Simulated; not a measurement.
## Geometry relaxation of BPH₆

- system: BPH₆
- method: RKS PBE/def2-TZVP

The input holds or restrains some coordinates. It belongs to a series of runs on one base structure; here: pulled along the bonds that form and break, towards end A. Figures and captions count atoms from 1; the log counts them from 0 in places.

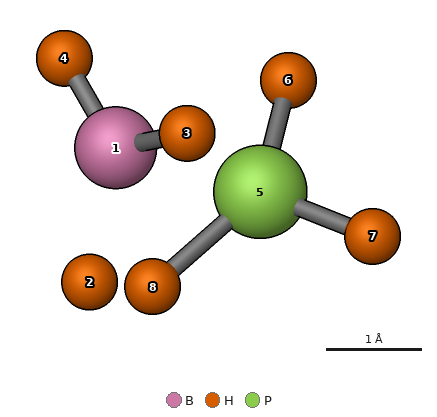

Figure 1. The structure as given in the input (ball-and-stick view, seen at a tilt; atoms are numbered from 1 in the order of the input).

## Key numbers

```json
{"quantity": "outcome", "value": "converged under the restraints of the input"}
{"quantity": "total energy", "value": "−10055.7476 eV"}
{"quantity": "mean-field energy", "value": "−10055.7476 eV"}
{"quantity": "largest force (length of the vector) at the end, held atoms and coordinates included", "value": "0.332 eV/Å"}
{"quantity": "hardware", "value": "2 threads of Arm Neoverse V1, 24 GiB of memory available, shared host"}
{"quantity": "wall time", "value": "9.7 s (CPU time 19 s)"}
{"quantity": "peak memory", "value": "0.15 GiB"}
```

## Input file
```yaml
crystal:
  periodic: [false, false, false]
  atoms:
    - { symbol: B, position_ang: [0.0, 0.0, 0.0] }
    - { symbol: H, position_ang: [0.0, 0.0, 1.54] }
    - { symbol: H, position_ang: [1.0305, 0.0, -0.595] }
    - { symbol: H, position_ang: [-1.0305, 0.0, -0.595] }
    - { symbol: P, position_ang: [0.0924, -2.0952, 0.6969] }
    - { symbol: H, position_ang: [-0.6759, -2.9172, -0.1694] }
    - { symbol: H, position_ang: [1.442, -2.5368, 0.6936] }
    - { symbol: H, position_ang: [0.0385, -0.8732, 1.6712] }
basis:
  gaussian: { orbitals: def2-TZVP }
hamiltonian:
  xc: pbe
relax:
  f_tol: 0.15
  max_steps: 25
  restrain:
    - { distance: [0, 4], at: 3.11, k: 30.0 }
    - { distance: [7, 1], at: 1.86, k: 30.0 }
    - { distance: [0, 1], at: 1.19, k: 30.0 }
    - { distance: [7, 4], at: 1.42, k: 30.0 }
```

Run as:
```bash
dft run input.yaml --threads 2 --pin off --max-ram 3072MiB --backend cpu --events-out ev --progress --plain --runs-dir out
```

## Log
```
The last accepted step is kept in [file] (removed where the run ends without a failure and the disk answers)
Engine: dft, aarch64-unknown-linux-gnu
Functional definition: PBE
  parameter kappa = 0.804
  parameter beta = 0.06672455060314922
  exchange = pbe_x(kappa = kappa, mu = beta*pi^2/3)
  correlation = pbe_c(beta = beta)
703 factors; their error is unknown
mean field evaluation 1: about -10049.0314 eV, gradient 3.5e1 eV
mean field evaluation 2: about -10041.0079 eV, gradient 5.3e1 eV
mean field evaluation 4: about -10053.3497 eV, gradient 5.8e0 eV
mean field evaluation 8: about -10053.4550 eV, gradient 7.2e-2 eV
mean field evaluation 16: about -10053.4448 eV, gradient 3.6e-5 eV
mean field -10053.44475646 eV, -369.4572803305 hartree, gradient 3.6e-5 eV, S^2 0.000000; 0 other end points of the search recorded, 0 dependent functions left out
the calculation of the forces begins
reference -10053.44479663 eV, -369.4572818065 hartree; 13, 13 occupied and 91, 91 virtual orbitals, 703 factors
relax step   1: F+E_penalty+E_count = -10053.44475646 eV  Δ(F+E_penalty+E_count) = +0.000e0 eV  max|allowed force component| = 3.314e0 eV/Å  E_restraint = 28.59114094 eV  max|allowed force component, restraints' pulls added| = 3.325e1 eV/Å  Δτ_max = 0.0000 Å  (26 SCF iters, accepted)
  distance B 0 - P 4 = 2.2100 Å
  distance H 7 - H 1 = 0.8838 Å
  distance B 0 - H 1 = 1.5400 Å
  distance H 7 - P 4 = 1.5638 Å
these checks for a lower state are left out or cut short: starts, cluster_reference, orbital_swaps, neighbouring_geometries, increment
703 factors; their error is unknown
mean field -10053.78176418 eV, -369.4696651355 hartree, gradient 1.7e-5 eV, S^2 0.000000; 0 other end points of the search recorded, 0 dependent functions left out
the calculation of the forces begins
reference -10053.78180416 eV, -369.4696666047 hartree; 13, 13 occupied and 91, 91 virtual orbitals, 703 factors
relax step   2: F+E_penalty+E_count = -10053.78176418 eV  Δ(F+E_penalty+E_count) = -3.370e-1 eV  max|allowed force component| = 2.143e0 eV/Å  E_restraint = 12.97746458 eV  max|allowed force component, restraints' pulls added| = 2.151e1 eV/Å  Δτ_max = 0.1949 Å  (35 SCF iters, accepted)
  distance B 0 - P 4 = 2.4781 Å
  distance H 7 - H 1 = 1.2262 Å
  distance B 0 - H 1 = 1.4257 Å
  distance H 7 - P 4 = 1.5129 Å
these checks for a lower state are left out or cut short: starts, cluster_reference, orbital_swaps, neighbouring_geometries, increment
703 factors; their error is unknown
mean field evaluation 32: about -10054.1526 eV, gradient 1.4e-5 eV
mean field -10054.15264285 eV, -369.4832946753 hartree, gradient 1.4e-5 eV, S^2 0.000000; 0 other end points of the search recorded, 0 dependent functions left out
the calculation of the forces begins
reference -10054.15268322 eV, -369.4832961589 hartree; 13, 13 occupied and 91, 91 virtual orbitals, 703 factors
relax step   3: F+E_penalty+E_count = -10054.15264285 eV  Δ(F+E_penalty+E_count) = -3.709e-1 eV  max|allowed force component| = 2.343e0 eV/Å  E_restraint = 3.23978787 eV  max|allowed force component, restraints' pulls added| = 9.700e0 eV/Å  Δτ_max = 0.1960 Å  (34 SCF iters, accepted)
  distance B 0 - P 4 = 2.7564 Å
  distance H 7 - H 1 = 1.5725 Å
  distance B 0 - H 1 = 1.2765 Å
  distance H 7 - P 4 = 1.4490 Å
these checks for a lower state are left out or cut short: starts, cluster_reference, orbital_swaps, neighbouring_geometries, increment
703 factors; their error is unknown
mean field -10054.68971872 eV, -369.5030318496 hartree, gradient 1.1e-5 eV, S^2 0.000000; 0 other end points of the search recorded, 0 dependent functions left out
the calculation of the forces begins
reference -10054.68975993 eV, -369.5030333639 hartree; 13, 13 occupied and 91, 91 virtual orbitals, 703 factors
relax step   4: F+E_penalty+E_count = -10054.68971872 eV  Δ(F+E_penalty+E_count) = -5.371e-1 eV  max|allowed force component| = 2.122e0 eV/Å  E_restraint = 0.23906666 eV  max|allowed force component, restraints' pulls added| = 4.352e0 eV/Å  Δτ_max = 0.1945 Å  (33 SCF iters, accepted)
  distance B 0 - P 4 = 2.9992 Å
  distance H 7 - H 1 = 1.8014 Å
  distance B 0 - H 1 = 1.2018 Å
  distance H 7 - P 4 = 1.4294 Å
these checks for a lower state are left out or cut short: starts, cluster_reference, orbital_swaps, neighbouring_geometries, increment
703 factors; their error is unknown
mean field -10055.42136597 eV, -369.5299193900 hartree, gradient 1.1e-5 eV, S^2 0.000000; 0 other end points of the search recorded, 0 dependent functions left out
the calculation of the forces begins
reference -10055.42140792 eV, -369.5299209315 hartree; 13, 13 occupied and 91, 91 virtual orbitals, 703 factors
relax step   5: F+E_penalty+E_count = -10055.42136597 eV  Δ(F+E_penalty+E_count) = -7.316e-1 eV  max|allowed force component| = 9.635e-1 eV/Å  E_restraint = 0.01855360 eV  max|allowed force component, restraints' pulls added| = 1.201e0 eV/Å  Δτ_max = 0.1947 Å  (27 SCF iters, accepted)
  distance B 0 - P 4 = 3.1098 Å
  distance H 7 - H 1 = 1.8714 Å
  distance B 0 - H 1 = 1.2048 Å
  distance H 7 - P 4 = 1.4498 Å
these checks for a lower state are left out or cut short: starts, cluster_reference, orbital_swaps, neighbouring_geometries, increment
703 factors; their error is unknown
mean field -10055.71407220 eV, -369.5406761454 hartree, gradient 8.1e-6 eV, S^2 0.000000; 0 other end points of the search recorded, 0 dependent functions left out
the calculation of the forces begins
reference -10055.71411374 eV, -369.5406776721 hartree; 13, 13 occupied and 91, 91 virtual orbitals, 703 factors
relax step   6: F+E_penalty+E_count = -10055.71407220 eV  Δ(F+E_penalty+E_count) = -2.927e-1 eV  max|allowed force component| = 2.959e-1 eV/Å  E_restraint = 0.00562847 eV  max|allowed force component, restraints' pulls added| = 2.226e-1 eV/Å  Δτ_max = 0.2000 Å  (28 SCF iters, accepted)
  distance B 0 - P 4 = 3.1020 Å
  distance H 7 - H 1 = 1.8667 Å
  distance B 0 - H 1 = 1.1954 Å
  distance H 7 - P 4 = 1.4354 Å
these checks for a lower state are left out or cut short: starts, cluster_reference, orbital_swaps, neighbouring_geometries, increment
703 factors; their error is unknown
mean field -10055.73211670 eV, -369.5413392689 hartree, gradient 2.5e-5 eV, S^2 0.000000; 0 other end points of the search recorded, 0 dependent functions left out
the calculation of the forces begins
reference -10055.73215848 eV, -369.5413408041 hartree; 13, 13 occupied and 91, 91 virtual orbitals, 703 factors
relax step   7: F+E_penalty+E_count = -10055.73211670 eV  Δ(F+E_penalty+E_count) = -1.804e-2 eV  max|allowed force component| = 3.483e-1 eV/Å  E_restraint = 0.00428519 eV  max|allowed force component, restraints' pulls added| = 1.718e-1 eV/Å  Δτ_max = 0.1152 Å  (27 SCF iters, accepted)
  distance B 0 - P 4 = 3.1014 Å
  distance H 7 - H 1 = 1.8639 Å
  distance B 0 - H 1 = 1.1951 Å
  distance H 7 - P 4 = 1.4330 Å
these checks for a lower state are left out or cut short: starts, cluster_reference, orbital_swaps, neighbouring_geometries, increment
703 factors; their error is unknown
mean field evaluation 64: about -10055.7578 eV, gradient 3.4e-2 eV
mean field -10055.74755456 eV, -369.5419065995 hartree, gradient 2.3e-5 eV, S^2 0.000000; 0 other end points of the search recorded, 0 dependent functions left out
the calculation of the forces begins
reference -10055.74759650 eV, -369.5419081409 hartree; 13, 13 occupied and 91, 91 virtual orbitals, 703 factors
relax step   8: F+E_penalty+E_count = -10055.74755456 eV  Δ(F+E_penalty+E_count) = -1.544e-2 eV  max|allowed force component| = 3.294e-1 eV/Å  E_restraint = 0.00793970 eV  max|allowed force component, restraints' pulls added| = 4.522e-2 eV/Å  Δτ_max = 0.1104 Å  (27 SCF iters, accepted)
```

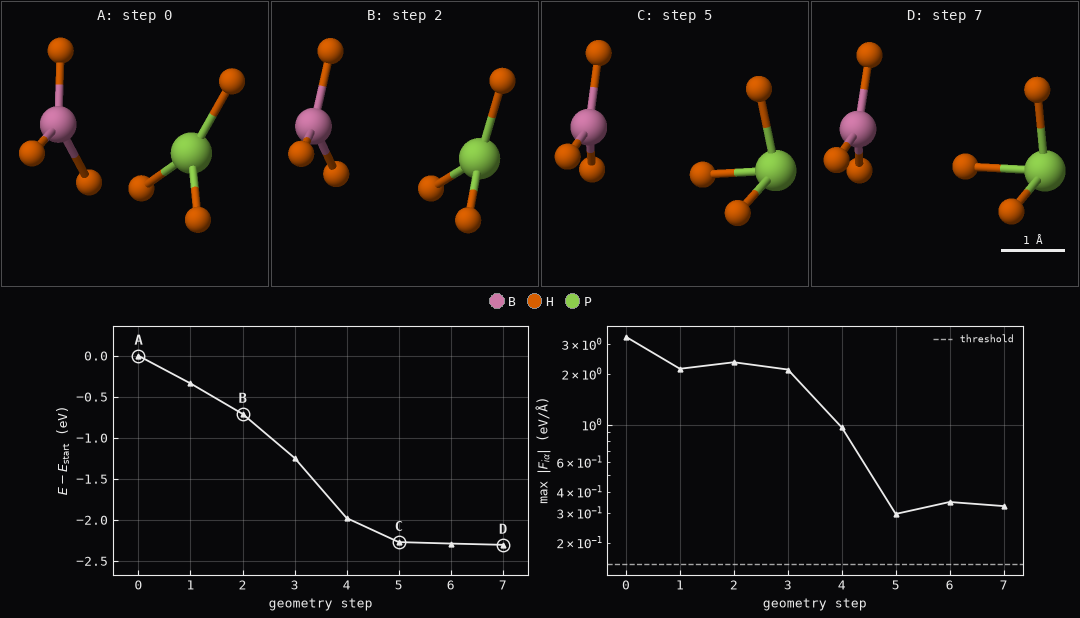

Figure 2. Frames of the restrained relaxation (ball-and-stick view, seen at a tilt) above the curves, on which the letters mark them (the first geometry is step 0 here and step 1 in the log).

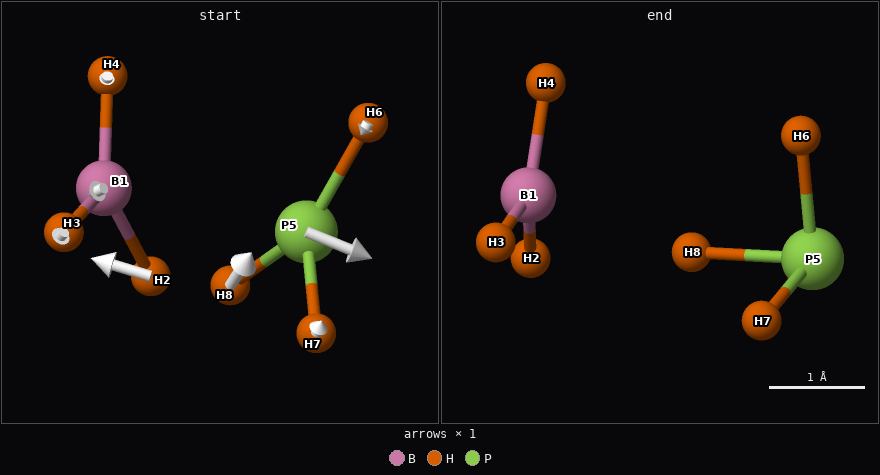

Figure 3. Before (left) and after (right) the restrained relaxation, at one scale (ball-and-stick view, seen at a tilt). The white arrows give the displacements, at true length. The energy falls by 2.303 eV in 7 geometry steps. Largest force component: 3.3 eV/Å at the start, 0.33 eV/Å at the end. P5 moves most after the best rigid fit: 0.76 Å. By element the largest moves are P 0.76 Å, H 0.66 Å, B 0.25 Å. Distances before and after: B1–H2 1.540 → 1.195 Å, P5–H8 1.564 → 1.438 Å, B1–H3 1.190 → 1.199 Å, P5–H6 1.420 → 1.429 Å. New bonds form: B1–H2 (1.54 → 1.20 Å). Among the angles that change: H6–P5–H8 144.5° → 94.0°, H6–P5–H7 109.4° → 92.8°, H7–P5–H8 106.1° → 93.6°. (Atoms are counted from 1 in the order of the input.)

```
  distance B 0 - P 4 = 3.0987 Å
  distance H 7 - H 1 = 1.8672 Å
  distance B 0 - H 1 = 1.1951 Å
  distance H 7 - P 4 = 1.4380 Å
703 factors; their error is unknown
mean field -10055.74755456 eV, -369.5419065995 hartree, gradient 2.3e-5 eV, S^2 0.000000; 1 other end points of the search recorded, 0 dependent functions left out
the calculation of the forces begins
reference -10055.74759650 eV, -369.5419081409 hartree; 13, 13 occupied and 91, 91 virtual orbitals, 703 factors
Total energy: -10055.74759650 eV, -369.5419081409 hartree
Atom 0 at    -0.005846     0.216802     0.104711 Å, force     0.020187    -0.323649    -0.028921 eV/Å
Atom 1 at    -0.036510     0.611135     1.232501 Å, force    -0.009151     0.257517     0.138999 eV/Å
Atom 2 at     1.044509     0.128510    -0.466503 Å, force     0.033076    -0.004436     0.006678 eV/Å
Atom 3 at    -1.031447     0.045377    -0.493012 Å, force    -0.034452    -0.011065     0.007713 eV/Å
Atom 4 at     0.117728    -2.686344     1.180963 Å, force     0.038673    -0.242887    -0.106827 eV/Å
Atom 5 at    -0.565142    -2.842496    -0.064094 Å, force    -0.005772    -0.006165    -0.007356 eV/Å
Atom 6 at     1.400171    -2.639677     0.551725 Å, force     0.000127     0.001295     0.001038 eV/Å
Atom 7 at    -0.026463    -1.255707     1.196009 Å, force    -0.042687     0.329391    -0.011323 eV/Å
Dipole moment:     0.043810    -0.215703    -0.001623 e Å
```

## Trajectory as extended XYZ (Å, eV, eV/Å), 8 frames, from step=1 to step=8
```
8
Properties=species:S:1:pos:R:3:forces:R:3 step=1 energy=-10053.44476
B     0.0000    0.0000    0.0000    0.7314  -2.8767   1.2082
H     0.0000    0.0000    1.5400    0.0547   3.3140  -1.4343
H     1.0305    0.0000   -0.5950    0.4247   0.9964   0.3940
H    -1.0305    0.0000   -0.5950   -0.6123   0.6069   0.6582
P     0.0924   -2.0952    0.6969   -0.0174  -0.5230  -0.8372
H    -0.6759   -2.9172   -0.1694    0.2064  -0.3943   0.1463
H     1.4420   -2.5368    0.6936   -0.1224  -0.1787  -0.4232
H     0.0385   -0.8732    1.6712   -0.6651  -0.9447   0.2880
8
Properties=species:S:1:pos:R:3:forces:R:3 step=2 energy=-10053.78176
B    -0.0001    0.1291    0.0184    0.4386  -2.1409   2.0157
H    -0.0054    0.1692    1.4435    0.0377   1.6025  -2.1434
H     1.0325    0.0117   -0.5893    0.1567   0.6869   0.3957
H    -1.0344    0.0078   -0.5866   -0.2720   0.3626   0.5313
P     0.0932   -2.2334    0.7607    0.4796   0.5334   0.5585
H    -0.6776   -2.9291   -0.1734   -0.2125  -0.0867  -0.0295
H     1.4503   -2.5445    0.6890    0.1926  -0.3013  -0.4293
H     0.0385   -1.0331    1.6800   -0.8206  -0.6565  -0.8991
8
Properties=species:S:1:pos:R:3:forces:R:3 step=3 energy=-10054.15264
B    -0.0025    0.2724    0.0449    0.2328  -2.3432   0.6295
H    -0.0076    0.3218    1.3204    0.0026   1.2101  -1.3474
H     1.0298    0.0178   -0.5817   -0.2963   0.8131   0.4820
H    -1.0331    0.0098   -0.5791    0.2172   0.5950   0.5223
P     0.1056   -2.3666    0.8334    0.1976  -0.2422   1.6251
H    -0.6834   -2.9232   -0.1737   -0.1835   0.5590  -0.2822
H     1.4595   -2.5496    0.6823    0.5873  -0.1743  -0.6362
H     0.0288   -1.2048    1.6958   -0.7578  -0.4176  -0.9932
8
Properties=species:S:1:pos:R:3:forces:R:3 step=4 energy=-10054.68972
B    -0.0049    0.3296    0.0313    0.1320  -2.1217  -0.0117
H    -0.0048    0.4307    1.2289   -0.0120   0.9904  -0.1008
H     1.0074    0.0477   -0.5671    0.0993   0.6741   0.1246
H    -1.0132    0.0340   -0.5653   -0.1542   0.5677   0.1418
P     0.1128   -2.5236    0.9480   -0.0046  -1.4300   1.5076
H    -0.6825   -2.8829   -0.1837    0.3144   1.0581  -0.0128
H     1.4788   -2.5485    0.6557    0.1429   0.1558  -0.6650
H     0.0035   -1.3095    1.6944   -0.5178   0.1056  -0.9837
8
Properties=species:S:1:pos:R:3:forces:R:3 step=5 energy=-10055.42137
B    -0.0016    0.2578    0.0345   -0.0566  -0.9635   0.0681
H    -0.0018    0.4977    1.2152   -0.0074   0.5245  -0.1947
H     1.0235    0.0818   -0.5681    0.0660   0.2613   0.1049
H    -1.0313    0.0622   -0.5657    0.0208   0.2423   0.1775
P     0.1140   -2.6701    1.0762    0.0522  -0.7542   0.3484
H    -0.6439   -2.7946   -0.1732    0.5715   0.7519   0.5507
H     1.4648   -2.5265    0.6103   -0.3976   0.0924  -0.2581
H    -0.0266   -1.3307    1.6131   -0.2489  -0.1548  -0.7968
8
Properties=species:S:1:pos:R:3:forces:R:3 step=6 energy=-10055.71407
B    -0.0084    0.1898    0.0688    0.0025  -0.2575  -0.0475
H    -0.0288    0.5442    1.2103   -0.0097   0.2959   0.0861
H     1.0288    0.0963   -0.5209    0.1188  -0.0144   0.0571
H    -1.0290    0.0468   -0.5431   -0.0991  -0.0370   0.0778
P     0.1215   -2.7144    1.1510   -0.0287  -0.2662  -0.0047
H    -0.5705   -2.6998   -0.1003    0.0505   0.0607   0.0107
H     1.4130   -2.5738    0.5625    0.0120   0.0208  -0.0636
H    -0.0295   -1.3114    1.4140   -0.0463   0.1977  -0.1159
8
Properties=species:S:1:pos:R:3:forces:R:3 step=7 energy=-10055.73212
B    -0.0105    0.2010    0.0886    0.0189  -0.2104  -0.0971
H    -0.0331    0.5785    1.2223   -0.0090   0.2505   0.1238
H     1.0303    0.1201   -0.5003    0.0738  -0.0404   0.0639
H    -1.0334    0.0601   -0.5220   -0.0663  -0.0637   0.0767
P     0.1179   -2.7036    1.1682    0.0024  -0.3159  -0.0404
H    -0.5639   -2.7732   -0.0847    0.0206   0.0193  -0.0236
H     1.4101   -2.6217    0.5675    0.0085   0.0124  -0.0444
H    -0.0203   -1.2836    1.3027   -0.0488   0.3483  -0.0589
8
Properties=species:S:1:pos:R:3:forces:R:3 step=8 energy=-10055.74755
B    -0.0058    0.2168    0.1047    0.0202  -0.3236  -0.0289
H    -0.0365    0.6111    1.2325   -0.0092   0.2575   0.1390
H     1.0445    0.1285   -0.4665    0.0331  -0.0044   0.0067
H    -1.0314    0.0454   -0.4930   -0.0345  -0.0111   0.0077
P     0.1177   -2.6863    1.1810    0.0387  -0.2429  -0.1068
H    -0.5651   -2.8425   -0.0641   -0.0058  -0.0062  -0.0074
H     1.4002   -2.6397    0.5517    0.0001   0.0013   0.0010
H    -0.0265   -1.2557    1.1960   -0.0427   0.3294  -0.0113
```
